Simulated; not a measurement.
**Geometry relaxation of Be**

The run: geometry relaxation of Be (Fm-3m, 1 atom in the cell). Method and program: DFT, PBE, PAW with the program's default frozen-core files, scalar-relativistic, no spin polarisation.

The structure was built on a prototype by a generator; it need not be a known phase. It belongs to a series of runs on one base structure; here: bulk cell relaxed.

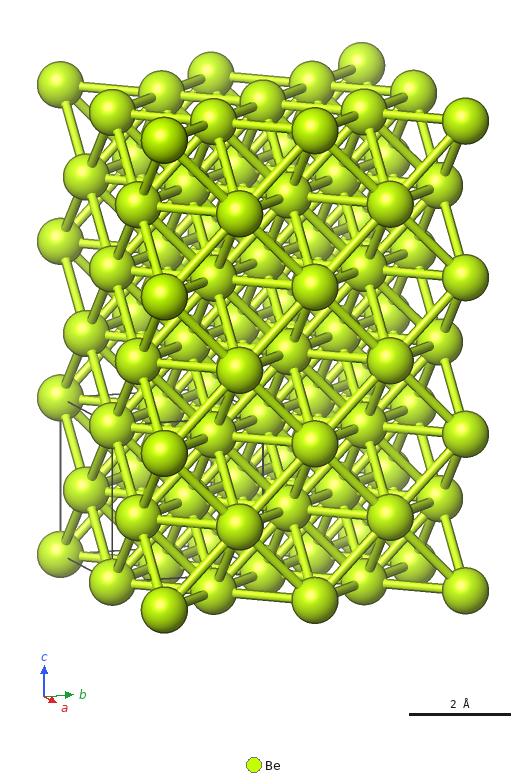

Figure 1. The structure as given in the input (ball-and-stick view of the cell 4 times as large as that of the calculation, set on its symmetry axes, repeated 2 × 2 × 3, seen slightly off an axis). An atom can appear more than once, as a periodic image. Near neighbours in the periodic cell (some may lie outside the picture): Be has 12 Be at 2.24 Å.

Input file
```yaml
crystal:
  lattice:
    - [0.0, 1.5814258346, 1.5814258346]
    - [1.5814258346, 0.0, 1.5814258346]
    - [1.5814258346, 1.5814258346, 0.0]
  atoms:
    - { symbol: Be, position: [0.0, 0.0, 0.0] }
kpoints:
  mp_grid: { grid: [23, 23, 23] }
scf:
  occupations: { method: fermi_dirac, width: 0.05 }
hamiltonian:
  xc: pbe
  pseudopotentials: { kind: paw }
output:
  forces: true
  stress: true
  write_density: true
  write_potential: true
  elf: true
  volumetric_format: npy
relax:
  f_tol: 0.005
  max_steps: 40
  cell: {}
```

Hardware: 1 thread of Intel Xeon (Granite Rapids), 32 GiB of memory available, shared host.

Launched with:
```bash
dft run input.yaml --threads 1 --pin off --max-ram 3584MiB --backend cpu --events-out ev --progress --plain --runs-dir out
```

Log
```
Engine: dft, x86_64-unknown-linux-gnu
Pseudopotentials: kind: paw
Pseudopotential: Be, paw, valence charge 2, recommended cutoff 420 eV (normal), Be.paw
Functional definition: PBE
  parameter kappa = 0.804
  parameter beta = 0.06672455060314922
  exchange = pbe_x(kappa = kappa, mu = beta*pi^2/3)
  correlation = pbe_c(beta = beta)
Crystal: 1 atoms, lattice volume = 7.910 Å³
Basis set: ecut = 420 eV, 169 PW (Γ), exchange–correlation on 30×30×30 points (8 copies of the dense FFT grid, shifted against one another)
Bands: 5, of which v1, the nominal top of the filled ones, is band 1 counted from 1 (0 counted from 0)
Symmetry: 48 space group operations
Space group: Fm-3m (ITA 225), of the structure as read, at distance tolerance 2.0e-5 Å
k-points: 364 of 12167
Non-local potential: Be, projectors of the file, l = 0: 2, l = 1: 2, l = 2: 1
PAW form: soft (Blöchl's): semilocal exchange-correlation on the pseudo side does not see the compensation charge
PAW one-centre angular grid: Be, 110 points (default); XC on 64 Gauss nodes
Initial density: superposition of atomic densities (neutral atoms: chi_scale 0, normalization atom), corrected by the library's trained network
Initial wavefunctions: pseudopotential atomic-orbital guess
Functional: x = pbe(κ = 0.804, μ = 0.2195149727645171), c = pbe(β = 0.06672455060314922)
SCF iter   1: F=—  HF=-92.683255 eV  |F-HF|=—  |Δ(HF+E_count)|=         —  Δρ=1.20e-3  dr2=4.66e-5  ethr=1.77e-3  ⟨swp⟩=4.8  Hψ=17051  notcnv=0
preconditioner: auto → none  [insulator: Δε(μ)=0.203 eV  Ē_g=18.552 eV  σ=0.050 eV  W_gap=0.58  n_scr=0 (ndim 8)  ℏωp=18.7 eV  f_vac=0.000  D(μ)=0.07/eV (n_scr^D=0)  ε∞_Penn≈2.0]
SCF iter   2: F=—  HF=-92.683275 eV  |F-HF|=—  |Δ(HF+E_count)|=   2.05e-5  Δρ=6.20e-4  dr2=1.24e-5  ethr=2.33e-6  ⟨swp⟩=1.5  Hψ=4906  notcnv=0
iter 3 did not close the SCF: its close was put off for the readings that it lacked (scf_convergence_deferred on its scf_iter line)
SCF iter   3: F=-92.683260 eV  HF=-92.683260 eV  |F-HF|=2.72e-9  |Δ(HF+E_count)|=   1.53e-5  Δρ=5.19e-6  dr2=1.22e-9  ethr=6.21e-7  ⟨swp⟩=1.0  Hψ=1828  notcnv=0
iter 4 did not close the SCF: its close was put off for the readings that it lacked (scf_convergence_deferred on its scf_iter line)
SCF iter   4: F=-92.683260 eV  HF=-92.683260 eV  |F-HF|=1.47e-11  |Δ(HF+E_count)|=   1.76e-8  Δρ=9.69e-7  dr2=2.26e-11  ethr=6.10e-11  ⟨swp⟩=2.0  Hψ=2213  notcnv=0
iter 5 did not close the SCF: its close was put off for the readings that it lacked (scf_convergence_deferred on its scf_iter line)
SCF iter   5: F=-92.683260 eV  HF=-92.683260 eV  |F-HF|=4.12e-13  |Δ(HF+E_count)|=  1.61e-11  Δρ=1.21e-7  dr2=2.28e-13  ethr=1.13e-12  ⟨swp⟩=2.0  Hψ=2193  notcnv=0
SCF iter   6: F=-92.683260 eV  HF=-92.683260 eV  |F-HF|=1.42e-14  |Δ(HF+E_count)|=  3.84e-13  Δρ=1.61e-8  dr2=6.01e-15  ethr=1.00e-12  ⟨swp⟩=2.1  Hψ=4766  notcnv=0
SCF 1 converged in 6 iterations: F = -92.683260 eV  dr2 = 6.01e-15
  greatest PAW one-centre occupation: 0.350 electrons in one spin orbital (limit 2), on the Be atom at site 0 (counted from 0), in its partial waves of l = 0
relax step   1: F+E_penalty+E_count = -92.68326008 eV  Δ(F+E_penalty+E_count) = +0.000e0 eV  max|allowed force component| = 0.000e0 eV/Å  Δτ_max = 0.0000 Å  P = -0.629 GPa  Ω = 7.910 Å³  (6 SCF iters, accepted)
Crystal: 1 atoms, lattice volume = 7.888 Å³
Initial density: handed on by an earlier stage of this run
Initial wavefunctions: those handed on with the density
iter 1 solved again at ethr=3.83e-9 eV; its pass at ethr=3.10e-3 eV (dr2=7.66e-8 eV) is discarded
SCF iter   1: F=—  HF=-92.683310 eV  |F-HF|=—  |Δ(HF+E_count)|=         —  Δρ=5.78e-5  dr2=7.69e-8  ethr=3.83e-9  ⟨swp⟩=2.5  Hψ=18311  notcnv=0
preconditioner: auto → none  [insulator: Δε(μ)=0.203 eV  Ē_g=18.589 eV  σ=0.050 eV  W_gap=0.56  n_scr=0 (ndim 8)  ℏωp=18.7 eV  f_vac=0.000  D(μ)=0.07/eV (n_scr^D=0)  ε∞_Penn≈2.0]
SCF iter   2: F=-92.683331 eV  HF=-92.683331 eV  |F-HF|=8.57e-8  |Δ(HF+E_count)|=   2.05e-5  Δρ=2.89e-5  dr2=1.84e-8  ethr=3.83e-9  ⟨swp⟩=4.0  Hψ=5849  notcnv=0
SCF 2 converged in 2 iterations: F = -92.683331 eV  dr2 = 1.84e-8
  greatest PAW one-centre occupation: 0.351 electrons in one spin orbital (limit 2), on the Be atom at site 0 (counted from 0), in its partial waves of l = 0
relax step   2: F+E_penalty+E_count = -92.68333063 eV  Δ(F+E_penalty+E_count) = -7.056e-5 eV  max|allowed force component| = 0.000e0 eV/Å  Δτ_max = 0.0000 Å  P = -0.300 GPa  Ω = 7.888 Å³  energy of the carried Pulay correction = +6.987e-6 eV  (2 SCF iters, dr2 threshold 1.00e-7 eV, accepted)
Crystal: 1 atoms, lattice volume = 7.868 Å³
iter 1 solved again at ethr=7.45e-9 eV; its pass at ethr=3.10e-3 eV (dr2=1.49e-7 eV) is discarded
SCF iter   1: F=—  HF=-92.683335 eV  |F-HF|=—  |Δ(HF+E_count)|=         —  Δρ=8.16e-5  dr2=1.50e-7  ethr=7.45e-9  ⟨swp⟩=2.1  Hψ=18135  notcnv=0
preconditioner: auto → none  [insulator: Δε(μ)=0.204 eV  Ē_g=18.622 eV  σ=0.050 eV  W_gap=0.54  n_scr=0 (ndim 8)  ℏωp=18.7 eV  f_vac=0.000  D(μ)=0.07/eV (n_scr^D=0)  ε∞_Penn≈2.0]
SCF iter   2: F=—  HF=-92.683355 eV  |F-HF|=—  |Δ(HF+E_count)|=   2.07e-5  Δρ=4.09e-5  dr2=3.61e-8  ethr=5.00e-9  ⟨swp⟩=4.0  Hψ=5858  notcnv=0
SCF iter   3: F=-92.683355 eV  HF=-92.683355 eV  |F-HF|=8.13e-12  |Δ(HF+E_count)|=   1.63e-7  Δρ=1.05e-6  dr2=3.30e-11  ethr=1.81e-9  ⟨swp⟩=5.8  Hψ=4370  notcnv=0
SCF 3 converged in 3 iterations: F = -92.683355 eV  dr2 = 3.30e-11
relax step   3: F+E_penalty+E_count = -92.68335516 eV  Δ(F+E_penalty+E_count) = -2.453e-5 eV  max|allowed force component| = 0.000e0 eV/Å  Δτ_max = 0.0000 Å  P = +0.007 GPa  Ω = 7.868 Å³  energy of the carried Pulay correction = +1.335e-5 eV  (3 SCF iters, dr2 threshold 1.00e-7 eV, accepted)
Initial wavefunctions: pseudopotential atomic-orbital guess (no wavefunctions were taken with the density)
iter 1 solved again at ethr=2.67e-10 eV; its pass at ethr=3.10e-3 eV (dr2=5.34e-9 eV) is discarded
SCF iter   1: F=—  HF=-92.683320 eV  |F-HF|=—  |Δ(HF+E_count)|=         —  Δρ=5.30e-6  dr2=2.69e-10  ethr=2.67e-10  ⟨swp⟩=3.1  Hψ=22933  notcnv=0
SCF iter   2: F=—  HF=-92.683342 eV  |F-HF|=—  |Δ(HF+E_count)|=   2.12e-5  Δρ=2.59e-6  dr2=7.50e-11  ethr=1.35e-11  ⟨swp⟩=2.0  Hψ=2208  notcnv=0
SCF iter   3: F=-92.683342 eV  HF=-92.683342 eV  |F-HF|=2.05e-12  |Δ(HF+E_count)|=  3.55e-10  Δρ=3.19e-7  dr2=3.03e-12  ethr=1.00e-12  ⟨swp⟩=2.9  Hψ=5431  notcnv=0
SCF 4 converged in 3 iterations: F = -92.683342 eV  dr2 = 3.03e-12
relax step   4: F+E_penalty+E_count = -92.68334153 eV  Δ(F+E_penalty+E_count) = +1.363e-5 eV  max|allowed force component| = 0.000e0 eV/Å  Δτ_max = 0.0000 Å  P = +0.004 GPa  Ω = 7.868 Å³  stress off target by 4.27e-3 GPa  SCF on the basis re-selected at this cell (its energy is not comparable with the rows above)  (3 SCF iters)
```

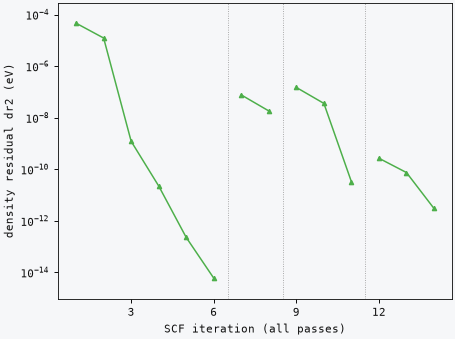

Figure 2. Convergence of the self-consistent field: density residual dr2 against the SCF iteration. The dotted lines part the SCF passes of the relaxation: geometry steps, rejected trials and re-solves on a re-selected basis. The passes take 6, 2, 3 and 3 iterations.

```
basis re-selected at this cell: Δ(F+E_penalty+E_count) = +1.363e-5 eV, ΔP = -0.002 GPa vs the last step (what re-selecting the basis moved, of the pressure what is left beyond the Pulay correction that the steps carried, after the strain that the cell walked since its last selection, with what the two solves' SCF thresholds leave and, on support functions, any second-order correction that the steps lacked; it is no measure of the basis error at this ecutwfc). This SCF's stress stands 4.27e-3 GPa from its target on what of the cell is left free (relax.cell.stress_tol is 5.00e-2 GPa) and its largest allowed force component is 0.00e0 eV/Å (relax.f_tol is 5.00e-3 eV/Å): within both
SCF converged after 3 iterations
Free energy (F): -92.683342 eV
Harris-Foulkes:  -92.683342 eV  (|F-HF|=2.05e-12)
Internal energy: -92.682677 eV  (E = F + TS)
E sigma→0 (E₀):  -92.683009 eV
Entropy (-TS):   -0.000665 eV (-0.665 meV/atom)
Fermi energy:    8.685960 eV
--- Per-component energies (eV) ---
  E_band       = 6.277836
  E_kinetic    = 21.267460
  E_local      = 2.891693  (includes V_loc(G=0)·N_el)
  E_nonlocal   = 4.328082
  E_hartree    = 0.022377
  E_xc         = -19.810986
  E_vxc        = -20.842251  (∫ρ·V_xc dr)
  E_paw        = -59.559943  (= ΣΔE_a)
  E_vpaw       = -1.411900  (= ΣTr[D̂ρ^β])
  E_aug_tail   = -0.000001  (compensation charges beyond the density's cutoff)
  E_ewald      = -41.821358
  E_smearing   = -0.000665  (= −TS)
  E_closure    = 0.000000  (closes the sum)
  Σ components = -92.683342   (vs F -92.683342, Δ=0.00e0)
--- Forces (eV/Å), atoms counted from 1 ---
  atom   1  Be     0.00000000     0.00000000    -0.00000000
  max |Σ_I F_I| component: 3.08e-33 eV/Å
--- Stress (GPa, compression-positive) ---
        0.004267       0.000000       0.000000
        0.000000       0.004267       0.000000
        0.000000       0.000000       0.004267
  P = ⅓ Tr σ = 0.0043 GPa (0.043 kbar)
--- Band table (eV; the first three rows and the last of 364) ---
  k-point 0: bands = ["-3.2076", "28.1186", "28.1186", "28.1186", "37.7673"]
  k-point 1: bands = ["-3.1450", "27.6078", "28.0089", "28.0089", "36.8866"]
  k-point 2: bands = ["-2.9570", "26.1889", "27.7146", "27.7146", "36.1215"]
  k-point 363: bands = ["9.3502", "9.5960", "12.1663", "18.9363", "33.9783"]
--- Relaxed structure (3 steps of the walk, 3 accepted, 1 SCFs on fresh bases) ---
  F+E_penalty+E_count = -92.68334153 eV   max|allowed force component| = 0.000e0 eV/Å   (the final SCF, on the basis selected at the relaxed cell)
  cell:  # Å, volume = 7.8681 Å³
    - [1.5095039647453185e-33, 1.5786285069404766, 1.5786285069404766]
    - [1.5786285069404766, 1.1066511133945105e-34, 1.5786285069404766]
    - [1.5786285069404766, 1.5786285069404766, 9.959860020550598e-34]
  atoms:
    - { symbol: Be, position: [0.0, 0.0, 0.0] }
```

File rho_z.tsv
```
# z_ang	rho[e/angstrom^3]
# format = dft-planar-average/11
# lattice	0.000000000	1.578628507	1.578628507
# lattice	1.578628507	0.000000000	1.578628507
# lattice	1.578628507	1.578628507	0.000000000
# sites	1
# site	4	0.000000000	0.000000000	0.000000000
0.000000	2.465423e-1
0.148835	2.480887e-1
0.297669	2.517807e-1
0.446504	2.555215e-1
0.595338	2.575992e-1
0.744173	2.576927e-1
0.893007	2.566870e-1
1.041842	2.557916e-1
1.190676	2.557916e-1
1.339511	2.566870e-1
1.488345	2.576927e-1
1.637180	2.575992e-1
1.786014	2.555215e-1
1.934849	2.517807e-1
2.083683	2.480887e-1
```

File v_z.tsv
```
# z_ang	v_es[eV]	v_tot[eV]
# format = dft-planar-average/11
# xc	pbe
# density_cutoff_ev	1680
# datasets	Be=:simpson_from_first_knot:soft
# lattice	0.000000000	1.578628507	1.578628507
# lattice	1.578628507	0.000000000	1.578628507
# lattice	1.578628507	1.578628507	0.000000000
# sites	1
# site	4	0.000000000	0.000000000	0.000000000
0.000000	-5.688698e0	-1.707599e1
0.148835	-5.065471e0	-1.636136e1
0.297669	-3.367919e0	-1.441390e1
0.446504	-9.784048e-1	-1.166662e1
0.595338	1.670107e0	-8.799969e0
0.744173	4.079290e0	-6.393084e0
0.893007	5.684953e0	-4.779459e0
1.041842	6.351243e0	-4.095657e0
1.190676	6.351243e0	-4.095657e0
1.339511	5.684953e0	-4.779459e0
1.488345	4.079290e0	-6.393084e0
1.637180	1.670107e0	-8.799969e0
1.786014	-9.784048e-1	-1.166662e1
1.934849	-3.367919e0	-1.441390e1
2.083683	-5.065471e0	-1.636136e1
```

Trajectory as extended XYZ (Å, eV, eV/Å), 4 frames, from step=1 to step=4
```
1
Lattice="0.0000 1.5814 1.5814 1.5814 0.0000 1.5814 1.5814 1.5814 0.0000" Properties=species:S:1:pos:R:3:forces:R:3 step=1 energy=-92.68326 pressure_GPa=-0.63
Be    0.0000    0.0000    0.0000    0.0000   0.0000   0.0000
1
Lattice="0.0000 1.5800 1.5800 1.5800 0.0000 1.5800 1.5800 1.5800 0.0000" Properties=species:S:1:pos:R:3:forces:R:3 step=2 energy=-92.68333 pressure_GPa=-0.30
Be    0.0000    0.0000    0.0000    0.0000   0.0000   0.0000
1
Lattice="0.0000 1.5786 1.5786 1.5786 0.0000 1.5786 1.5786 1.5786 0.0000" Properties=species:S:1:pos:R:3:forces:R:3 step=3 energy=-92.68336 pressure_GPa=0.01
Be    0.0000    0.0000    0.0000    0.0000   0.0000   0.0000
1
Lattice="0.0000 1.5786 1.5786 1.5786 0.0000 1.5786 1.5786 1.5786 0.0000" Properties=species:S:1:pos:R:3:forces:R:3 step=4 energy=-92.68334 pressure_GPa=0.00
Be    0.0000    0.0000    0.0000    0.0000   0.0000   0.0000
```

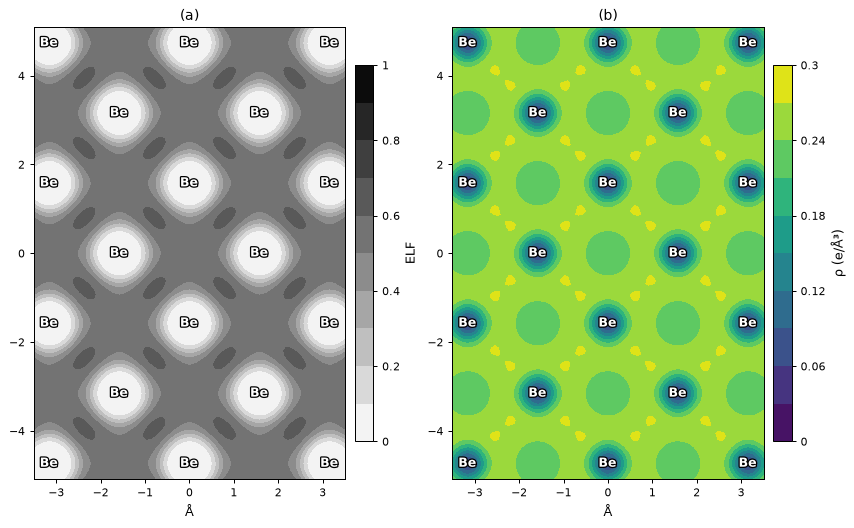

Figure 3. (a) ELF; (b) valence charge density (pseudo) on the (100) plane of the conventional cell. The section cuts through Be sites. Be–Be (2.23 Å): ρ is about 0.27 e/Å³ halfway; the ELF peaks at about 0.60 between the atoms. Away from the nuclei the density in this plane falls to 0.22 e/Å³ at its lowest. In a PAW calculation such maps are meaningful between the atoms, not at the nuclei.

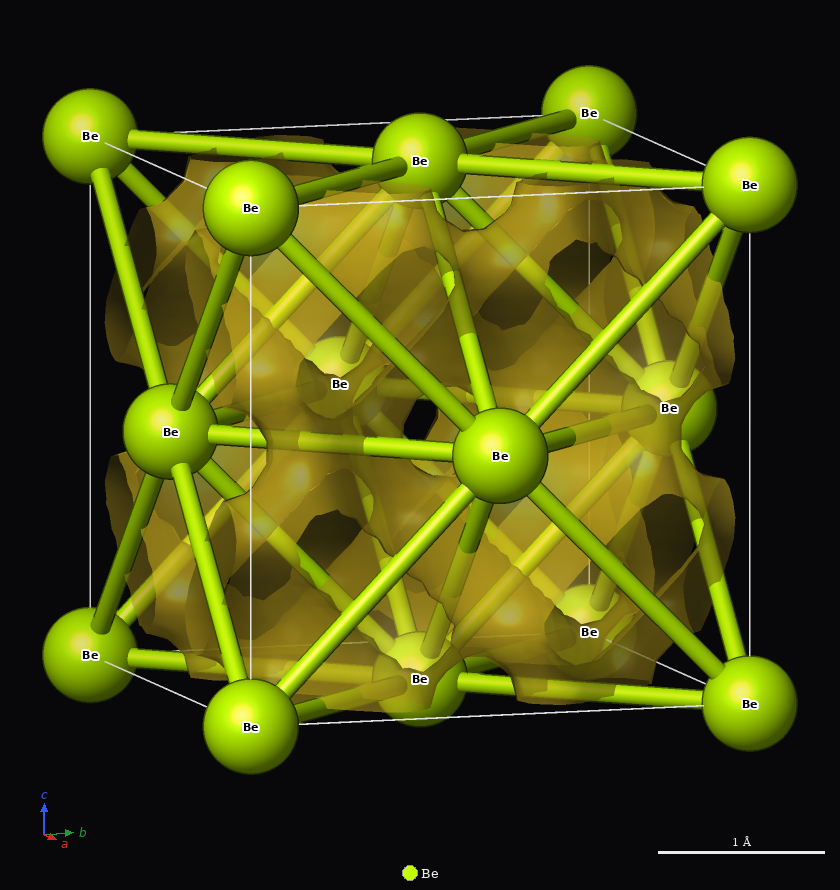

Figure 4. Isosurface of the electron localisation function at 0.55 (yellow), seen slightly off an axis. Only the valence region is drawn (cores and ρ < 0.01 e/Å³ removed). Sticks mark near contacts. The outline is the cell set on symmetry axes. The ELF exceeds this value in one network that runs through the whole crystal, counted in one cell of 4 atoms. Profiles from the grid: Be–Be (2.23 Å): the ELF peaks at about 0.60 between the atoms.

Summary

- outcome: converged
- space group (tolerance 0.01 Å): Fm-3m (225)
- electrons treated: 2
- free energy: −92.6833 eV
- Fermi energy: 8.686 eV
- pressure: 0.00 GPa
- final volume: 7.87 Å³
- largest force (length of the vector) at the end: under 0.001 eV/Å
- final cell: a = 2.233 Å, b = 2.233 Å, c = 2.233 Å, α = 60.00°, β = 60.00°, γ = 60.00°
- wall time: 3.4 s
- peak memory: 0.33 GiB
